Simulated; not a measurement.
# BN: response at fixed volumes, part 2 of 2

This session takes BN and sets out to find the volume at zero pressure and compute its response at set volumes.

DFT PBE, scalar-relativistic, plane waves, PAW. The cell was made up by rule, so the compound may not exist in this form.

## (8) Elastic constants at 0.936 V0

input.yaml

```yaml
crystal:
  lattice:
    - [0.0, 1.7135, 1.7135]
    - [1.7135, 0.0, 1.7135]
    - [1.7135, 1.7135, 0.0]
  atoms:
    - { symbol: B, position: [0.0, 0.0, 0.0] }
    - { symbol: "N", position: [0.5, 0.5, 0.5] }
basis:
  ecutwfc: 420
kpoints:
  mp_grid: { grid: [14, 14, 14] }
hamiltonian:
  xc: pbe
scf:
  occupations: { method: fixed }
output:
  forces: true
  stress: true
  eigenvalues: true
elastic:
  mode: relaxed_ion
  stencil: two_point
```

Started as:

```
$ dft run input.yaml --threads 1 --pin off --max-ram 1228MiB --backend cpu --events-out ev --progress --plain --runs-dir out
```

The program printed:

```text
Warning: RAYON_NUM_THREADS=1 ignored (pool sized by the plan → 1); use --threads N
Engine: dft, aarch64-unknown-linux-gnu
Pseudopotentials: kind: paw
Pseudopotential: B, paw, valence charge 3, recommended cutoff 420 eV (normal), B.paw
Pseudopotential: N, paw, valence charge 5, recommended cutoff 420 eV (normal), N.paw
Functional definition: PBE
  parameter kappa = 0.804
  parameter beta = 0.06672455060314922
  exchange = pbe_x(kappa = kappa, mu = beta*pi^2/3)
  correlation = pbe_c(beta = beta)
Crystal: 2 atoms, lattice volume = 10.062 Å³
Basis set: ecut = 420 eV, 181 PW (Γ), exchange–correlation on 36×36×36 points (8 copies of the dense FFT grid, shifted against one another)
Bands: 8, of which v1, the nominal top of the filled ones, is band 4 counted from 1 (3 counted from 0)
Symmetry: 48 space group operations
Space group: Fm-3m (ITA 225), of the structure as read, at distance tolerance 2.2e-5 Å
k-points: 104 of 2744
Non-local potential: B, projectors of the file, l = 0: 2, l = 1: 2, l = 2: 1
Non-local potential: N, projectors of the file, l = 0: 2, l = 1: 2, l = 2: 1
PAW form: soft (Blöchl's): semilocal exchange-correlation on the pseudo side does not see the compensation charge
PAW one-centre angular grid: B, 110 points (default); XC on 64 Gauss nodes
PAW one-centre angular grid: N, 110 points (default); XC on 64 Gauss nodes
Initial density: superposition of atomic densities (neutral atoms: chi_scale 0, normalization atom), corrected by the library's trained network
Initial wavefunctions: pseudopotential atomic-orbital guess
Functional: x = pbe(κ = 0.804, μ = 0.2195149727645171), c = pbe(β = 0.06672455060314922)
SCF iter   1: F=—  HF=-538.716981 eV  |F-HF|=—  |Δ(HF+E_count)|=         —  Δρ=1.56e-2  dr2=1.92e-2  ethr=1.77e-3  ⟨swp⟩=3.9  Hψ=4802  notcnv=0  defer=193
preconditioner: auto → none  [insulator: Δε(μ)=1.830 eV  Ē_g=19.511 eV  n_scr=0 (ndim 8)  ℏωp=33.1 eV  f_vac=0.000  ε∞_Penn≈3.9]
SCF iter   2: F=—  HF=-538.712951 eV  |F-HF|=—  |Δ(HF+E_count)|=   4.03e-3  Δρ=4.52e-3  dr2=1.28e-3  ethr=2.40e-4  ⟨swp⟩=2.3  Hψ=1960  notcnv=0  defer=203
SCF iter   3: F=—  HF=-538.712719 eV  |F-HF|=—  |Δ(HF+E_count)|=   2.31e-4  Δρ=1.39e-3  dr2=5.54e-5  ethr=1.60e-5  ⟨swp⟩=2.6  Hψ=1359  notcnv=0  defer=204
SCF iter   4: F=—  HF=-538.712895 eV  |F-HF|=—  |Δ(HF+E_count)|=   1.75e-4  Δρ=8.74e-5  dr2=3.01e-7  ethr=6.93e-7  ⟨swp⟩=2.1  Hψ=1359  notcnv=0  defer=128
SCF iter   5: F=—  HF=-538.712894 eV  |F-HF|=—  |Δ(HF+E_count)|=   4.06e-7  Δρ=9.36e-6  dr2=2.07e-9  ethr=3.76e-9  ⟨swp⟩=2.4  Hψ=1220  notcnv=0
SCF iter   6: F=—  HF=-538.712894 eV  |F-HF|=—  |Δ(HF+E_count)|=   6.20e-9  Δρ=5.61e-7  dr2=1.29e-11  ethr=2.59e-11  ⟨swp⟩=2.1  Hψ=1234  notcnv=0
SCF iter   7: F=-538.712894 eV  HF=-538.712894 eV  |F-HF|=0.00e0  |Δ(HF+E_count)|=  1.56e-11  Δρ=2.37e-8  dr2=3.84e-14  ethr=1.00e-12  ⟨swp⟩=4.3  Hψ=4569  notcnv=0
SCF 1 converged in 7 iterations: F = -538.712894 eV  dr2 = 3.84e-14
Crystal: 2 atoms, lattice volume = 10.042 Å³
Symmetry: 16 space group operations
k-points: 244 of 2744
Initial density: handed on by an earlier stage of this run
Initial wavefunctions: those handed on with the density
iter 1 solved again at ethr=3.31e-7 eV; its pass at ethr=3.10e-3 eV (dr2=2.65e-5 eV) is discarded
SCF iter   1: F=—  HF=-538.709210 eV  |F-HF|=—  |Δ(HF+E_count)|=         —  Δρ=6.61e-4  dr2=2.80e-5  ethr=3.31e-7  ⟨swp⟩=2.5  Hψ=13388  notcnv=0  defer=322
preconditioner: auto → none  [insulator: Δε(μ)=1.675 eV  Ē_g=19.505 eV  n_scr=0 (ndim 8)  ℏωp=33.1 eV  f_vac=0.000  ε∞_Penn≈3.9]
SCF iter   2: F=—  HF=-538.709205 eV  |F-HF|=—  |Δ(HF+E_count)|=   4.90e-6  Δρ=2.58e-4  dr2=3.71e-6  ethr=3.31e-7  ⟨swp⟩=2.4  Hψ=2840  notcnv=0  defer=142
SCF iter   3: F=—  HF=-538.709205 eV  |F-HF|=—  |Δ(HF+E_count)|=   5.37e-7  Δρ=1.07e-4  dr2=6.05e-7  ethr=4.63e-8  ⟨swp⟩=1.3  Hψ=2089  notcnv=0  defer=1
SCF iter   4: F=—  HF=-538.709204 eV  |F-HF|=—  |Δ(HF+E_count)|=   6.45e-7  Δρ=1.16e-5  dr2=3.78e-9  ethr=7.56e-9  ⟨swp⟩=2.0  Hψ=2927  notcnv=0
SCF iter   5: F=—  HF=-538.709204 eV  |F-HF|=—  |Δ(HF+E_count)|=   1.35e-9  Δρ=5.03e-7  dr2=9.64e-12  ethr=4.72e-11  ⟨swp⟩=2.0  Hψ=2611  notcnv=0
SCF iter   6: F=—  HF=-538.709204 eV  |F-HF|=—  |Δ(HF+E_count)|=  2.05e-12  Δρ=7.61e-8  dr2=1.62e-13  ethr=1.20e-13 (applied; sched 1.00e-12)  ⟨swp⟩=2.3  Hψ=2822  notcnv=0
SCF iter   7: F=-538.709204 eV  HF=-538.709204 eV  |F-HF|=0.00e0  |Δ(HF+E_count)|=  1.14e-13  Δρ=5.35e-9  dr2=1.39e-15  ethr=1.00e-12  ⟨swp⟩=4.0  Hψ=5760  notcnv=0
SCF 2 converged in 7 iterations: F = -538.709204 eV  dr2 = 1.39e-15
Crystal: 2 atoms, lattice volume = 10.082 Å³
iter 1 solved again at ethr=3.01e-11 eV; its pass at ethr=3.10e-3 eV (dr2=2.41e-9 eV) is discarded
SCF iter   1: F=—  HF=-538.716357 eV  |F-HF|=—  |Δ(HF+E_count)|=         —  Δρ=1.60e-5  dr2=3.93e-9  ethr=3.01e-11  ⟨swp⟩=2.0  Hψ=13591  notcnv=0  defer=258
preconditioner: auto → none  [insulator: Δε(μ)=1.655 eV  Ē_g=19.441 eV  n_scr=0 (ndim 8)  ℏωp=33.1 eV  f_vac=0.000  ε∞_Penn≈3.9]
SCF iter   2: F=—  HF=-538.716360 eV  |F-HF|=—  |Δ(HF+E_count)|=   2.16e-6  Δρ=7.74e-6  dr2=5.39e-10  ethr=3.01e-11  ⟨swp⟩=2.4  Hψ=2863  notcnv=0  defer=258
SCF iter   3: F=—  HF=-538.716360 eV  |F-HF|=—  |Δ(HF+E_count)|=   6.37e-9  Δρ=3.28e-6  dr2=1.04e-10  ethr=6.74e-12  ⟨swp⟩=1.9  Hψ=2584  notcnv=0  defer=258
SCF iter   4: F=—  HF=-538.716360 eV  |F-HF|=—  |Δ(HF+E_count)|=   1.42e-9  Δρ=2.74e-7  dr2=5.61e-13  ethr=1.30e-12  ⟨swp⟩=2.0  Hψ=2757  notcnv=0  defer=258
SCF iter   5: F=-538.716360 eV  HF=-538.716360 eV  |F-HF|=1.14e-13  |Δ(HF+E_count)|=  9.21e-12  Δρ=5.65e-9  dr2=1.11e-15  ethr=1.00e-12  ⟨swp⟩=4.0  Hψ=5846  notcnv=0
SCF 3 converged in 5 iterations: F = -538.716360 eV  dr2 = 1.11e-15
Symmetry: 8 space group operations
k-points: 428 of 2744
iter 1 solved again at ethr=3.56e-8 eV; its pass at ethr=3.10e-3 eV (dr2=2.85e-6 eV) is discarded
SCF iter   1: F=—  HF=-538.712783 eV  |F-HF|=—  |Δ(HF+E_count)|=         —  Δρ=3.26e-4  dr2=3.50e-6  ethr=3.56e-8  ⟨swp⟩=2.0  Hψ=23555  notcnv=0  defer=486
preconditioner: auto → none  [insulator: Δε(μ)=1.673 eV  Ē_g=19.472 eV  n_scr=0 (ndim 8)  ℏωp=33.1 eV  f_vac=0.000  ε∞_Penn≈3.9]
SCF iter   2: F=—  HF=-538.712785 eV  |F-HF|=—  |Δ(HF+E_count)|=   1.25e-6  Δρ=1.42e-4  dr2=5.55e-7  ethr=3.56e-8  ⟨swp⟩=1.2  Hψ=3754  notcnv=0  defer=180
SCF iter   3: F=—  HF=-538.712784 eV  |F-HF|=—  |Δ(HF+E_count)|=   5.33e-7  Δρ=1.06e-5  dr2=1.38e-9  ethr=6.93e-9  ⟨swp⟩=2.0  Hψ=5004  notcnv=0  defer=2
SCF iter   4: F=—  HF=-538.712784 eV  |F-HF|=—  |Δ(HF+E_count)|=   1.40e-9  Δρ=1.07e-6  dr2=6.37e-11  ethr=1.73e-11  ⟨swp⟩=2.2  Hψ=5129  notcnv=0  defer=2
SCF iter   5: F=—  HF=-538.712784 eV  |F-HF|=—  |Δ(HF+E_count)|=  1.15e-11  Δρ=4.68e-7  dr2=1.63e-11  ethr=7.96e-13 (applied; sched 1.00e-12)  ⟨swp⟩=2.6  Hψ=5127  notcnv=0  defer=2
SCF iter   6: F=-538.712784 eV  HF=-538.712784 eV  |F-HF|=0.00e0  |Δ(HF+E_count)|=  5.00e-12  Δρ=2.85e-8  dr2=2.70e-14  ethr=1.00e-12  ⟨swp⟩=3.1  Hψ=12943  notcnv=0
SCF 4 converged in 6 iterations: F = -538.712784 eV  dr2 = 2.70e-14
iter 1 solved again at ethr=8.55e-12 eV; its pass at ethr=3.10e-3 eV (dr2=6.84e-10 eV) is discarded
SCF iter   1: F=—  HF=-538.712782 eV  |F-HF|=—  |Δ(HF+E_count)|=         —  Δρ=9.05e-6  dr2=5.60e-10  ethr=8.55e-12  ⟨swp⟩=1.7  Hψ=23098  notcnv=0  defer=442
preconditioner: auto → none  [insulator: Δε(μ)=1.672 eV  Ē_g=19.472 eV  n_scr=0 (ndim 8)  ℏωp=33.1 eV  f_vac=0.000  ε∞_Penn≈3.9]
SCF iter   2: F=—  HF=-538.712784 eV  |F-HF|=—  |Δ(HF+E_count)|=   2.15e-6  Δρ=4.48e-6  dr2=1.33e-10  ethr=7.00e-12  ⟨swp⟩=2.0  Hψ=5105  notcnv=0  defer=442
SCF iter   3: F=—  HF=-538.712784 eV  |F-HF|=—  |Δ(HF+E_count)|=   2.31e-9  Δρ=1.18e-6  dr2=3.10e-11  ethr=1.66e-12  ⟨swp⟩=2.1  Hψ=4969  notcnv=0  defer=442
SCF iter   4: F=—  HF=-538.712784 eV  |F-HF|=—  |Δ(HF+E_count)|=  1.16e-10  Δρ=8.15e-8  dr2=2.00e-13  ethr=3.87e-13 (applied; sched 1.00e-12)  ⟨swp⟩=2.5  Hψ=5051  notcnv=0  defer=442
SCF iter   5: F=-538.712784 eV  HF=-538.712784 eV  |F-HF|=0.00e0  |Δ(HF+E_count)|=  1.14e-13  Δρ=7.07e-9  dr2=2.06e-15  ethr=1.00e-12  ⟨swp⟩=4.0  Hψ=10124  notcnv=0
SCF 5 converged in 5 iterations: F = -538.712784 eV  dr2 = 2.06e-15
SCF converged after 7 iterations
Free energy (F): -538.712894 eV
Harris-Foulkes:  -538.712894 eV  (|F-HF|=0.00e0)
Internal energy: -538.712894 eV  (E = F + TS)
E sigma→0 (E₀):  -538.712894 eV
Fermi energy:    15.652110 eV
--- Per-component energies (eV) ---
  E_band       = 52.782725
  E_kinetic    = 187.122985
  E_local      = -120.243460  (includes V_loc(G=0)·N_el)
  E_nonlocal   = 56.216912
  E_hartree    = 34.478643
  E_xc         = -93.976464
  E_vxc        = -117.120111  (∫ρ·V_xc dr)
  E_paw        = -206.127446  (= ΣΔE_a)
  E_vpaw       = -22.150982  (= ΣTr[D̂ρ^β])
  E_aug_tail   = 0.000094  (compensation charges beyond the density's cutoff)
  E_ewald      = -396.184159
  E_smearing   = -0.000000  (= −TS)
  E_closure    = 0.000000  (closes the sum)
  Σ components = -538.712894   (vs F -538.712894, Δ=0.00e0)
--- Forces (eV/Å), atoms counted from 1 ---
  atom   1  B     -0.00000000    -0.00000000     0.00000000
  atom   2  N      0.00000000    -0.00000000     0.00000000
  max |Σ_I F_I| component: 1.08e-29 eV/Å
--- Stress (GPa, compression-positive) ---
       28.552620       0.000000       0.000000
        0.000000      28.552620       0.000000
        0.000000      -0.000000      28.552620
  P = ⅓ Tr σ = 28.5526 GPa (285.526 kbar)
--- Band table (eV; the first three rows and the last of 104) ---
  k-point 0: bands = ["-7.6438", "14.7364", "14.7364", "14.7364", "26.0739", "28.3038", "28.3038", "28.3038"]
  k-point 1: bands = ["-7.4943", "14.0965", "14.7225", "14.7225", "26.2021", "27.7652", "27.7652", "28.2258"]
  k-point 2: bands = ["-7.0481", "12.4241", "14.6947", "14.6947", "26.0661", "26.4607", "26.4607", "28.3972"]
  k-point 103: bands = ["1.0861", "4.9660", "6.3075", "8.4970", "22.2445", "25.0825", "29.9856", "31.3159"]
--- Elastic constants: 2 strain directions × 2 members + reference (group order 48) ---
  dense FFT box of the reference and of every strained cell: 18×18×18
  strains applied: 11, 23; error gains: componentwise 1.00 (the most a stress slope's error grows in a printed constant), spectral 1.73 (1 for all six strains in a standard setting)
  C = ∂σ_k/∂η_j (tension-positive GPa; Voigt order 11 22 33 23 13 12):
       724.202    367.303    367.303     -0.000      0.000     -0.000
       367.303    724.202    367.303     -0.000     -0.000      0.000
       367.303    367.303    724.202     -0.000      0.000     -0.000
        -0.000      0.000      0.000    689.126     -0.000      0.000
        -0.000     -0.000      0.000     -0.000    689.126      0.000
        -0.000      0.000      0.000     -0.000     -0.000    689.126
  reference stress σ⁰ (GPa):    -28.553    -28.553    -28.553     -0.000     -0.000     -0.000
  C* (energy form; C + prestress term) asymmetry max|C*_kj − C*_jk| = 1.705e-13 GPa — a small one proves nothing (zero by symmetry where the batch's group is 432, −43m or m−3m); a large one is finite-difference/SCF noise where every solve meets its electron count
  moduli (Voigt/Reuss/Hill, GPa): K = 486.27/486.27/486.27   G = 484.86/321.32/403.09   E = 947.46   ν = 0.175
  mechanically stable: yes (min eigenvalue of sym C = 356.90 GPa)
  strain η (Voigt 11):  stress-route row diagonal C_11 = 724.20 GPa, energy-path curvature d²(F+E_count+ΔE)/dδ²/Ω₀ = 726.44 GPa
         δ    σ_11 (GPa)             F (eV)   n_scf  n_hpsi   n_pw
    -2.000e-3     -30.0163        -538.7092039       7   35279    204   relax 0 steps, max|allowed force component| 1.48e-29 eV/Å
     2.000e-3     -27.1195        -538.7163595       5   30489    210   relax 0 steps, max|allowed force component| 2.66e-30 eV/Å
  strain η (Voigt 23):  stress-route row diagonal C_44 = 689.13 GPa, energy-path curvature d²(F+E_count+ΔE)/dδ²/Ω₀ = 705.24 GPa
         δ    σ_23 (GPa)             F (eV)   n_scf  n_hpsi   n_pw
    -2.000e-3      -1.3783        -538.7127841       6   60514    206   relax 0 steps, max|allowed force component| 2.04e-29 eV/Å
     2.000e-3       1.3783        -538.7127841       5   53355    206   relax 0 steps, max|allowed force component| 9.47e-30 eV/Å
```

Wall time 8.5 s (1 thread of Arm Neoverse V2, shared host); peak memory 0.32 GiB.

The cell stands under 28.6 GPa, so these are stress–strain coefficients at that pressure.

Derived from the tensor and the density, 4.096 g/cm³, with v_l = √((B+4G/3)/ρ), v_t = √(G/ρ), v_m = [(2/v_t³+1/v_l³)/3]^(−1/3) and Θ = (ħ/k_B)·v_m·(6π²n/V)^(1/3):

| quantity | value |
| --- | --- |
| bulk modulus B | 486.3 GPa |
| shear modulus G | 403.1 GPa |
| B/G | 1.21 |
| universal anisotropy index | 2.54 |
| sound speeds v_l, v_t | 15810, 9921 m/s |
| Debye temperature Θ | 1898 K |

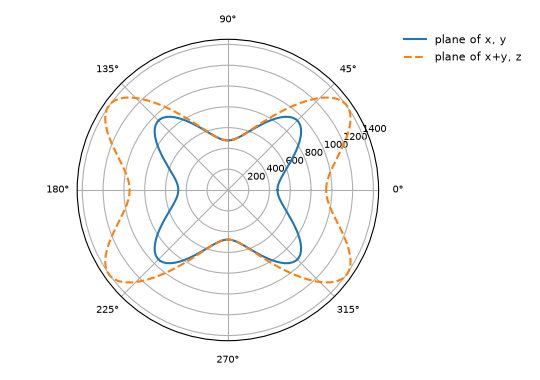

Young's modulus (GPa, as the radius) by direction in planes through the Cartesian axes; the angle runs from the first direction named to the second, and planes that repeat another are left out.

## (9) Results

What follows sums up all 2 parts.

```
                                                                                                           quantity                                                                                              value
                                                               reference volume V0, last point of the coarse search                                                                            5.37 Å³/atom at 0.0 GPa
                                                                                          pressure, gap at 0.936 V0                                                                                  28.6 GPa, 1.69 eV
                                                                            C11, C12, C44 (relaxed-ion at 0.936 V0)                                                                                  724, 367, 689 GPa
                                                                           B, G, E (Hill) (relaxed-ion at 0.936 V0)                                                                                  486, 403, 947 GPa
                                                                            Poisson ratio (relaxed-ion at 0.936 V0)                                                                                               0.18
                                                                                      Debye temperature at 0.936 V0                                                                                             1898 K
step 7, run with xc rpbe, occupations.method fermi_dirac, occupations.width 0.01, ecutwfc left out (against step 6)  converged; the pressure goes from 28.6 to 34.7 GPa; the gap on the mesh goes from 1.69 to 1.65 eV
```

What this shows: It is stable against strain at 0.936 V0: the least eigenvalue of C is 357 GPa. B/G = 1.21 lies under 1.75, which by Pugh's rule of thumb suggests brittle behaviour; Young's modulus ranges from about 477 to 1404 GPa with direction.

The gaps are Kohn-Sham values of a semilocal functional, not quasiparticle or optical gaps. Such gaps usually fall short of the measured ones.
